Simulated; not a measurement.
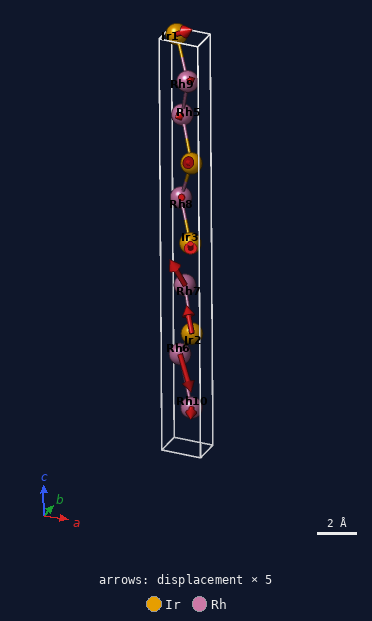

A relaxation of a crystal of Ir2Rh3 (a generated structure, set up in P1) (coarse preliminary run). The starting structure is drawn; red arrows show the displacements (the part carried along by the change of the cell is left out), 5 times their true length.

A ball-and-stick model of the cell of the calculation, seen slightly off an axis.

Theory: DFT PBE, scalar-relativistic, plane waves, PAW.

The input:
```yaml
crystal:
  lattice:
    - [2.7163878166, 0.0422551259, 0.0432600368]
    - [-1.3215998958, 2.3469683116, -0.0363755919]
    - [0.3485712002, -0.137194169, 22.2102207297]
  atoms:
    - { symbol: Ir, position: [0.2483591947, 0.6598153326, -0.0040172458] }
    - { symbol: Ir, position: [0.7031990295, 0.3008198796, 0.2874623963] }
    - { symbol: Ir, position: [0.6845039168, 0.2789900025, 0.507153202] }
    - { symbol: Ir, position: [0.7179208675, 0.3071989876, 0.7013645102] }
    - { symbol: Rh, position: [0.3600369105, 0.7092484348, 0.8006927815] }
    - { symbol: Rh, position: [0.2689910276, 0.6832872751, 0.2173289821] }
    - { symbol: Rh, position: [0.3891401085, 0.7415648816, 0.3860302312] }
    - { symbol: Rh, position: [0.3347355909, 0.6447091612, 0.6007224018] }
    - { symbol: Rh, position: [0.6353586731, 0.3026534572, 0.8991861269] }
    - { symbol: Rh, position: [0.657754681, 0.3717125876, 0.1040766139] }
basis:
  ecutwfc: 420
kpoints:
  mp_grid: { grid: [12, 12, 1] }
hamiltonian:
  xc: pbe
scf:
  occupations: { method: gaussian, width: 0.2 }
  lower_state_search: "off"
output:
  forces: true
  stress: true
  eigenvalues: true
relax:
  adjacent_minimum: "off"
  f_tol: 0.025
  max_steps: 60
  cell: { stress_tol: 0.25 }
```

Launched with:
```bash
dft run input.yaml --threads 4 --pin off --max-ram 8192MiB --backend cpu --events-out ev --progress --plain --runs-dir out
```

Which element moves most?

Rhodium: up to 0.43 Å, against 0.32 Å for iridium.

What did the optimiser do to the structure, and how much energy did it gain?

After 4 accepted moves (5 points after the start) the energy has fallen by 535 meV per atom. Largest force component: 17 eV/Å at the start, 0.004 eV/Å at the end. Pressure: 21.03 GPa at the start and 0.01 GPa at the end. The SCF was repeated once at an unchanged geometry on a basis and grid sized afresh for the cell, which shifted the energy by less than 0.05 meV per atom at most. Rh6 moves most relative to the cell: 0.43 Å along [3 −1 −1]. Largest moves by element: Rh 0.43 Å, Ir 0.32 Å. Cell: a 2.717 → 2.731 Å (+0.5 %), b 2.694 → 2.731 Å (+1.4 %), c 22.213 → 22.125 Å (−0.4 %), α 91.5° → 90.0°, β 88.2° → 90.0°, γ 118.5° → 120.0°. Volume +0.1 %. Some distances before and after: Ir2–Rh6 2.068 → 2.703 Å, Ir3–Rh7 3.272 → 2.720 Å, Ir2–Rh6 (another image) 2.166 → 2.706 Å, Ir3–Rh7 (another image) 3.168 → 2.717 Å. New near contacts form, among them: Ir3–Rh7 (3.27 → 2.72 Å). Within 0.06 Å the space group is P1 at the start and P-6m2 at the end; at a tighter tolerance it can be lower.

Run time: the PBE cell relaxation behind this (10 atoms in its input) needed 4.1 min (wall time) on 4 threads of Intel Xeon at 2.7 GHz, with a peak memory of 1.2 GiB. The host was shared with other jobs. The program was a development build.
